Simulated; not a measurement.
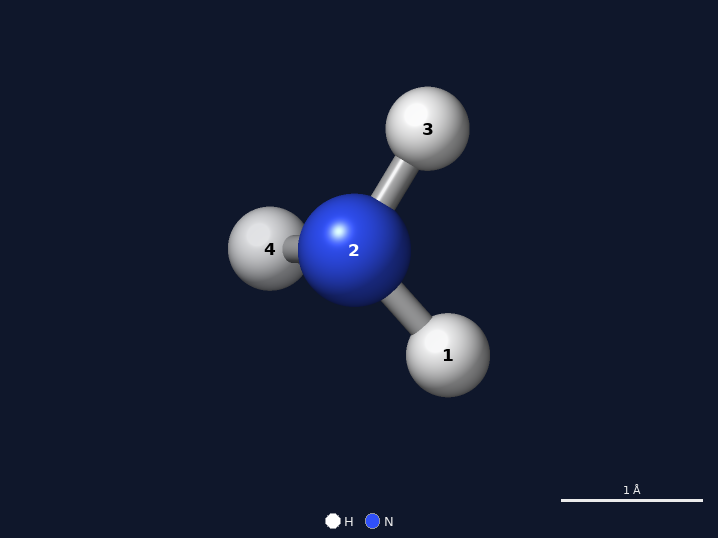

Atoms carry their numbers in the input. The geometry was computed by an optimisation with PBE0-D4/def2-TZVP.

**Describe the coordination of atom 2.**

N2 has 3 neighbours (H1 at 1.01, H3 at 1.01, H4 at 1.01 Å); the arrangement is trigonal pyramidal.

The PBE0-D4/def2-TZVP relaxation behind this (4 atoms in its input) took 0.55 s of wall time on 4 threads of Intel Xeon 6975P-C. The host was shared, so the time is rough. The program was a development build.
